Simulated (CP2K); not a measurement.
# [HO2]− (hydroperoxide(1-)) at DFTB2

Aim: the vertical ionisation energy of [HO2]− (hydroperoxide(1-)) at DFTB2, from 2 runs. 

The results are computed with CP2K 2026.2.

5 further runs of the same task are left out: 3 that didn't finish, 2 set aside as unsound or not needed.

### Step 1. The structure to begin with

[HO2]− has 3 atoms, charge -1, and is taken as a singlet. SMILES: `[O-]O`. The shape is that of a PBE0-D4/def2-TZVPD optimisation.

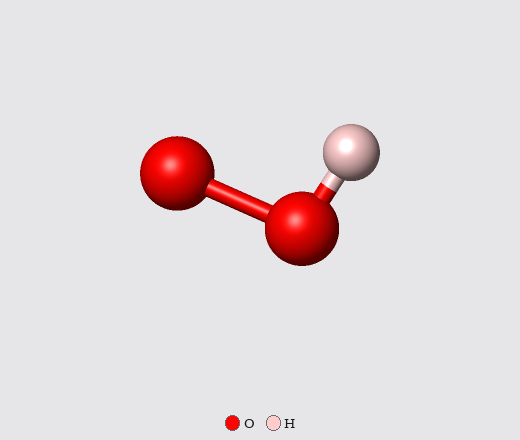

The structure, seen from a chosen angle (oxygen red, hydrogen pink).

### Step 2. A single-point energy at DFTB2

Contents of molecule.inp:

```
&GLOBAL
   PROJECT molecule
   RUN_TYPE ENERGY
   PRINT_LEVEL MEDIUM
&END GLOBAL

&FORCE_EVAL
   METHOD QUICKSTEP
   &DFT
      CHARGE -1
      MULTIPLICITY 1
      &QS
         METHOD DFTB
         EPS_DEFAULT 1.0E-10
         &DFTB
            SELF_CONSISTENT T
            &PARAMETER
               PARAM_FILE_PATH DFTB/scc
               PARAM_FILE_NAME scc_parameter
               UFF_FORCE_FIELD uff_table
            &END PARAMETER
         &END DFTB
      &END QS
      &POISSON
         PERIODIC NONE
         POISSON_SOLVER ANALYTIC
      &END POISSON
      &SCF
         SCF_GUESS ATOMIC
         EPS_SCF 1.0E-07
         MAX_SCF 40
         &OT ON
            MINIMIZER CG
            PRECONDITIONER FULL_SINGLE_INVERSE
         &END OT
         &OUTER_SCF
            EPS_SCF 1.0E-07
            MAX_SCF 10
         &END OUTER_SCF
      &END SCF
      &PRINT
         &MOMENTS
            PERIODIC F
            REFERENCE COM
            MAX_MOMENT 1
         &END MOMENTS
         &MO_CUBES
            NLUMO 3
            NHOMO -1
            WRITE_CUBE F
         &END MO_CUBES
         &HIRSHFELD OFF
         &END HIRSHFELD
      &END PRINT
   &END DFT
   &SUBSYS
      &CELL
         ABC [angstrom] 13 13.6 12.4
         PERIODIC NONE
      &END CELL
      &COORD
         UNIT bohr
         O     -0.6760684     1.9380842    -0.1527466
         O     -0.4578051    -0.8425911    -0.3415680
         H      1.1338924    -1.0955120     0.4942957
      &END COORD
      &TOPOLOGY
         &CENTER_COORDINATES
         &END CENTER_COORDINATES
      &END TOPOLOGY
   &END SUBSYS
&END FORCE_EVAL
```

Run with:

```console
$ OMP_NUM_THREADS=1 cp2k.psmp -i molecule.inp -o molecule.out
```

The program printed:

```text
CP2K| version string:                                       CP2K version 2026.2
[...]
 GLOBAL| Method name                                                        CP2K
[...]
 GLOBAL| Run type                                                         ENERGY
[...]
                             - Atoms:                                          3
[...]
                             - Spherical basis functions:                      9
[...]
 Number of electrons:                                                         14
[...]
     1 OT CG       0.80E-01    0.0     0.27996189        -6.2282037235 -6.23E+00
[...]
    18 OT CG       0.88E-01    0.0     0.00000003        -6.8564828119 -6.57E-14
  *** SCF run converged in    18 steps ***
[...]
 TB_DIPOLE| Moment [Debye]          1.14416450      -2.22313514       0.37527378
 TB_DIPOLE| Derivative [a.u.]       0.00000000       0.00000000       0.00000000
 *** WARNING in qs_scf_post_tb.F:608 :: Printing of MO cube files not ***
 *** implemented for TB methods.                                      ***
 ENERGY| Total FORCE_EVAL ( QS ) energy [hartree]             -6.856482811907313
[...]
```

Run time: 1.4 s. Hardware: 1 thread of Intel Xeon Platinum 8488C (Sapphire Rapids), shared host; peak memory 0.19 GiB.

### Step 3. Doublet neutral HO2, same level

Contents of qs.inp:

```
&FORCE_EVAL
 METHOD Quickstep
 &DFT
  CHARGE 0
  MULTIPLICITY 2
  LSD T
  # Quickstep
  &QS
   METHOD DFTB
   EPS_DEFAULT 1.0E-10
   &DFTB
    SELF_CONSISTENT T
    &PARAMETER
     PARAM_FILE_PATH DFTB/scc
     PARAM_FILE_NAME scc_parameter
     UFF_FORCE_FIELD uff_table
    &END PARAMETER
   &END DFTB
  &END QS
  # isolated system
  &POISSON
   PERIODIC NONE
   POISSON_SOLVER ANALYTIC
  &END POISSON
  # self-consistent field
  &SCF
   SCF_GUESS ATOMIC
   EPS_SCF 1.0E-07
   MAX_SCF 40
   &OT ON
    MINIMIZER CG
    PRECONDITIONER FULL_SINGLE_INVERSE
   &END OT
   &OUTER_SCF
    EPS_SCF 1.0E-07
    MAX_SCF 10
   &END OUTER_SCF
  &END SCF
  # extra output
  &PRINT
   &MOMENTS
    PERIODIC F
    REFERENCE COM
    MAX_MOMENT 1
   &END MOMENTS
   &MO_CUBES
    NLUMO 3
    NHOMO -1
    WRITE_CUBE F
   &END MO_CUBES
   &HIRSHFELD OFF
   &END HIRSHFELD
  &END PRINT
 &END DFT
 # atoms, cell and kinds
 &SUBSYS
  &CELL
   ABC [angstrom] 13 13.6 12.4
   PERIODIC NONE
  &END CELL
  &COORD
   UNIT bohr
   O     -0.6760684     1.9380842    -0.1527466
   O     -0.4578051    -0.8425911    -0.3415680
   H      1.1338924    -1.0955120     0.4942957
  &END COORD
  &TOPOLOGY
   &CENTER_COORDINATES
   &END CENTER_COORDINATES
  &END TOPOLOGY
 &END SUBSYS
&END FORCE_EVAL
&GLOBAL
 PROJECT qs
 RUN_TYPE ENERGY
 PRINT_LEVEL MEDIUM
&END GLOBAL
```

Run with:

```console
$ OMP_NUM_THREADS=1 cp2k.psmp -i qs.inp -o qs.out
```

The program printed:

```text
CP2K| version string:                                       CP2K version 2026.2
[...]
 GLOBAL| Method name                                                        CP2K
[...]
 GLOBAL| Run type                                                         ENERGY
[...]
                             - Atoms:                                          3
[...]
                             - Spherical basis functions:                      9
[...]
 Number of electrons:                                                          7
[...]
     1 OT CG       0.80E-01    0.0     0.19334900        -6.2683615105 -6.27E+00
[...]
     5 OT CG       0.37E+00    0.0     0.00000007        -6.8444630472 -3.24E-13
  *** SCF run converged in     5 steps ***
[...]
 TB_DIPOLE| Moment [Debye]          1.39624005      -1.46639108       0.59569725
 TB_DIPOLE| Derivative [a.u.]       0.00000000       0.00000000       0.00000000
 *** WARNING in qs_scf_post_tb.F:608 :: Printing of MO cube files not ***
 *** implemented for TB methods.                                      ***
 ENERGY| Total FORCE_EVAL ( QS ) energy [hartree]             -6.844463047233151
[...]
```

It took 2 s on 1 thread of Intel Xeon Platinum 8488C (Sapphire Rapids), shared host; peak memory 0.19 GiB.

### Step 4. Summary of results

At DFTB2:

```
                                                      quantity        value
                                  singlet [HO2]−: total energy  -6.85648 Eh
                             doublet neutral HO2: total energy  -6.84446 Eh
doublet neutral HO2: dipole moment (from atomic charges alone)       2.11 D
           vertical detachment energy (to the doublet neutral)     0.327 eV
```

What this shows: The vertical ionisation energy comes to 0.33 eV (31.6 kJ/mol). The dipole (doublet neutral HO2) comes from point charges on the atoms alone, without atomic dipoles, so it is partial.
